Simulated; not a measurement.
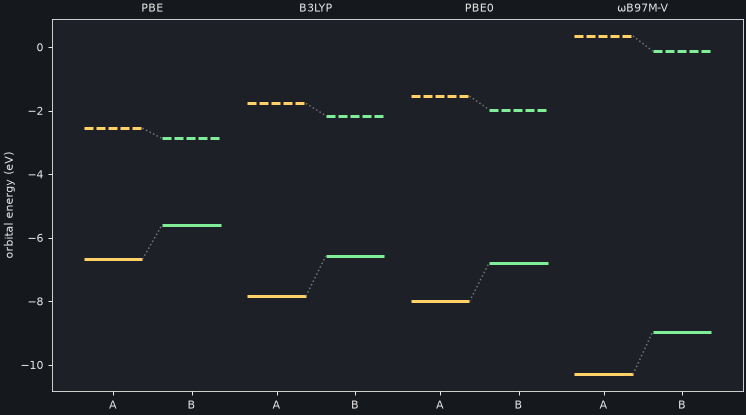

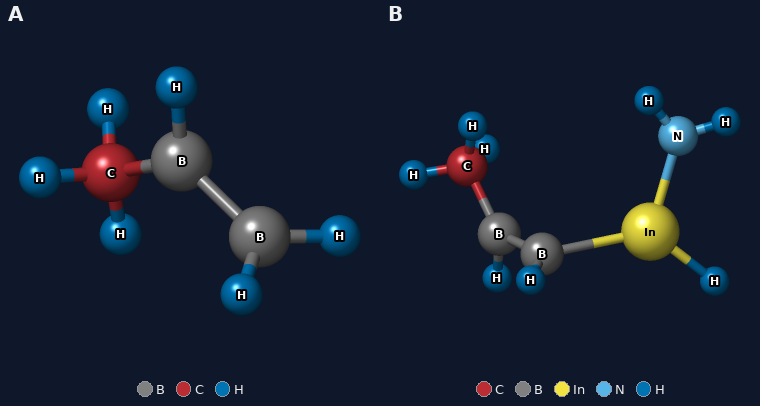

One change: A, CH₆B₂ (SMILES BBC), becomes B, CH₈B₂InN (SMILES CB[BH][InH][NH2]). H on B is replaced by InNH₃ (bound through In). HOMO (solid) and LUMO (dashed) computed in def2-TZVPP at PBE0-D4/def2-TZVP geometries, both minima by their frequencies, gas phase. Empty levels above zero depend strongly on the basis.

**What does the change do to HOMO and LUMO?**

PBE: the HOMO rises by 1.08 eV, the LUMO falls by 0.32 eV, and the separation goes from 4.12 to 2.72 eV. B3LYP: the HOMO rises by 1.25 eV, the LUMO falls by 0.38 eV, and the separation goes from 6.07 to 4.43 eV. PBE0: the HOMO rises by 1.22 eV, the LUMO falls by 0.42 eV, and the separation goes from 6.47 to 4.82 eV. ωB97M-V: the HOMO rises by 1.34 eV, the LUMO falls by 0.48 eV, and the separation goes from 10.65 to 8.84 eV.

**Do the functionals agree on the effect?**

They agree on the direction for both levels; the HOMO shift lies between 1.08 and 1.34 eV and the LUMO shift between −0.48 and −0.32 eV, while the separations themselves differ by up to 6.5 eV between functionals.

Known limits of this run: core potentials past krypton; spin-orbit coupling is left out, and with In it can shift these values; one conformer of each flexible molecule.
